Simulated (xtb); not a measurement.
# GFN2-xTB run of [B2H2BrCl2]− (SMILES Cl[BH2-]B(Cl)Br)

Aim: the energy change on altering one bond length of [B2H2BrCl2]− at GFN2-xTB, from 2 runs. 

Program for the calculation: xtb 6.7.1.

1 further run of the same task is left out (set aside as unsound or not needed).

### 1 The system as given

[B2H2BrCl2]− has 7 atoms, charge -1, and is taken as a singlet. As SMILES, `Cl[BH2-]B(Cl)Br`. The shape is that of a GFN2-xTB optimisation. This is one conformer, not always the lowest.

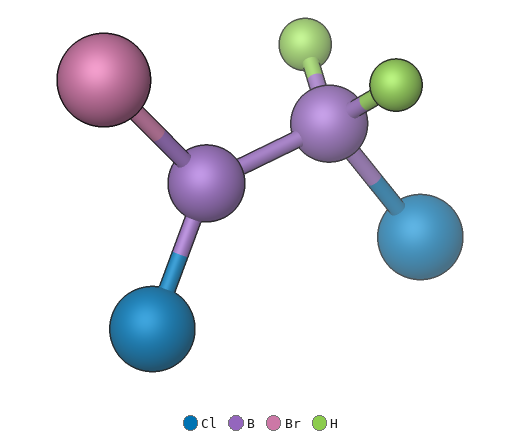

Viewed from a chosen angle; chlorine blue, boron purple, bromine pink, hydrogen green.

### 2 Energy and gradient at GFN2-xTB

File coord:

```
$coord angs
    -1.1777400    -0.3315100     1.9310900  Cl
     0.1266400     0.3152400     0.6936100  B
    -0.0752200    -0.3132400    -0.8409400  B
    -1.2618800    -1.4398500    -1.4354600  Cl
     1.1713100     0.2354300    -2.2113600  Br
     0.0189500     1.5182800     0.7001500  H
     1.1979400     0.0156500     1.1628900  H
$end
```

Command:

```console
$ xtb coord --gfn 2 -c -1 --grad | tee coord.out
```

Standard output:

```text
* xtb version 6.7.1
[...]
          :  # basis functions                  40          :
[...]
          :  # electrons                        30          :
[...]
          :  Hamiltonian                  GFN2-xTB          :
[...]
          :  net charge                         -1          :
          :  unpaired electrons                  0          :
[...]
   *** convergence criteria satisfied after 17 iterations ***
[...]
         ::                     SUMMARY                     ::
         :::::::::::::::::::::::::::::::::::::::::::::::::::::
         :: total energy             -17.017794898514 Eh    ::
         :: gradient norm              0.000884580917 Eh/a0 ::
         :: HOMO-LUMO gap              2.839630394949 eV    ::
         ::.................................................::
         :: SCC energy               -17.055419474002 Eh    ::
         :: -> isotropic ES            0.162594808695 Eh    ::
         :: -> anisotropic ES         -0.014002228124 Eh    ::
         :: -> anisotropic XC         -0.033455839313 Eh    ::
         :: -> dispersion             -0.006904830872 Eh    ::
         :: repulsion energy           0.037624575489 Eh    ::
         :: add. restraining           0.000000000000 Eh    ::
         :: total charge              -1.000000000000 e     ::
         :::::::::::::::::::::::::::::::::::::::::::::::::::::
[...]
        15        2.0000           -0.2174495              -5.9171 (HOMO)
        16                         -0.1130950              -3.0775 (LUMO)
[...]
     #   Z          covCN         q      C6AA      α(0)
     1  17 Cl       0.807    -0.558   117.746    16.600
     2   5 B        3.618     0.207    18.765     7.083
     3   5 B        2.629     0.349    16.689     6.903
     4  17 Cl       1.025    -0.333   109.904    16.039
     5  35 Br       1.059    -0.310   193.770    22.444
     6   1 H        0.922    -0.178     9.291     4.767
     7   1 H        0.923    -0.177     9.248     4.756
[...]
     #   Z sym  total        # sym  WBO       # sym  WBO       # sym  WBO
 ---------------------------------------------------------------------------
     1  17 Cl   0.698 --     2 B    0.673
     2   5 B    3.523 --     3 B    1.026     6 H    0.903     7 H    0.903
                             1 Cl   0.673
     3   5 B    3.115 --     4 Cl   1.028     2 B    1.026     5 Br   0.954
     4  17 Cl   1.086 --     3 B    1.028
     5  35 Br   0.996 --     3 B    0.954
     6   1 H    0.968 --     2 B    0.903
     7   1 H    0.969 --     2 B    0.903
 ---------------------------------------------------------------------------
[...]
molecular dipole:
                 x           y           z       tot (Debye)
 q only:        0.942       0.519      -0.745
   full:        0.057       0.070       0.045       0.257
molecular quadrupole (traceless):
[...]
          | TOTAL ENERGY              -17.017794898514 Eh   |
          | GRADIENT NORM               0.000884580917 Eh/α |
          | HOMO-LUMO GAP               2.839630394949 eV   |
           -------------------------------------------------
[...]
```

Standard error:

```text
normal termination of xtb
```

Wall time 0.042 s (1 thread of Intel Xeon Platinum 8259CL at 2.50GHz (Skylake/Cascade Lake), shared host).

### 3 The distorted shape

File .CHRG:

```
-1
```

File .UHF:

```
0
```

File struc.tmol:

```
$coord
     -4.197556044051     -1.604214963361      5.520043077848  cl
      0.239314916423      0.595717263527      1.310732937302  b
     -0.142145199094     -0.591937811278     -1.589146287243  b
     -2.384607602143     -2.720922160542     -2.712626262855  cl
      2.213455107035      0.444898221521     -4.178864762952  br
      0.035810310062      2.869133380497      1.323091746157  h
      2.263778513734      0.029574213850      2.197543613066  h
$end
```

Command:

```console
$ xtb struc.tmol --grad -P 1 > out.txt
```

Standard output (excerpt; [...] marks lines left out):

```text
* xtb version 6.7.1
[...]
          :  # basis functions                  40          :
[...]
          :  # electrons                        30          :
[...]
          :  Hamiltonian                  GFN2-xTB          :
[...]
          :  net charge                         -1          :
          :  unpaired electrons                  0          :
[...]
   *** convergence criteria satisfied after 21 iterations ***
[...]
         ::                     SUMMARY                     ::
         :::::::::::::::::::::::::::::::::::::::::::::::::::::
         :: total energy             -16.950737599869 Eh    ::
         :: gradient norm              0.048879261303 Eh/a0 ::
         :: HOMO-LUMO gap              1.017274869181 eV    ::
         ::.................................................::
         :: SCC energy               -16.986942024502 Eh    ::
         :: -> isotropic ES            0.184763991138 Eh    ::
         :: -> anisotropic ES         -0.014366260277 Eh    ::
         :: -> anisotropic XC         -0.030636421480 Eh    ::
         :: -> dispersion             -0.005042073649 Eh    ::
         :: repulsion energy           0.036204424634 Eh    ::
         :: add. restraining           0.000000000000 Eh    ::
         :: total charge              -0.999999999855 e     ::
         :::::::::::::::::::::::::::::::::::::::::::::::::::::
[...]
        15        2.0000           -0.2041706              -5.5558 (HOMO)
        16                         -0.1667865              -4.5385 (LUMO)
[...]
molecular dipole:
                 x           y           z       tot (Debye)
 q only:        3.642       1.699      -3.814
   full:        2.170       0.952      -2.496       8.747
molecular quadrupole (traceless):
[...]
          | TOTAL ENERGY              -16.950737599869 Eh   |
          | GRADIENT NORM               0.048879261303 Eh/α |
          | HOMO-LUMO GAP               1.017274869181 eV   |
           -------------------------------------------------
[...]
```

Standard error:

```text
normal termination of xtb
```

It took 0.046 s on 1 thread of Intel Xeon Platinum 8259CL at 2.50GHz (Skylake/Cascade Lake), shared host.

### 4 Results

At GFN2-xTB:

| quantity | value |
| --- | --- |
| first shape: total energy | -17.01779 Eh |
| first shape: HOMO energy | -5.92 eV |
| first shape: LUMO energy | -3.08 eV |
| first shape: HOMO–LUMO gap | 2.84 eV |
| first shape: dispersion energy | -18.13 kJ/mol |
| first shape: largest force on an atom | 0.031 eV/Å |
| first shape: mean polarisability (D4 model) | 78.6 bohr³ |
| distorted shape: total energy | -16.95074 Eh |
| distorted shape: HOMO energy | -5.56 eV |
| distorted shape: LUMO energy | -4.54 eV |
| distorted shape: HOMO–LUMO gap | 1.02 eV |
| distorted shape: dispersion energy | -13.24 kJ/mol |
| distorted shape: largest force on an atom | 1.930 eV/Å |
| distorted shape: mean polarisability (D4 model) | 76.1 bohr³ |
| energy change with the Cl1–B2 bond stretched from 1.911 to 3.439 Å | 1.825 eV |

In words: With the Cl1–B2 bond stretched from 1.911 to 3.439 Å the energy rises by 1.82 eV (176 kJ/mol). Mulliken charges (first shape) run from -0.56 on Cl1 to +0.35 on B3. Mulliken charges (distorted shape) run from -0.89 on Cl1 to +0.34 on B3.
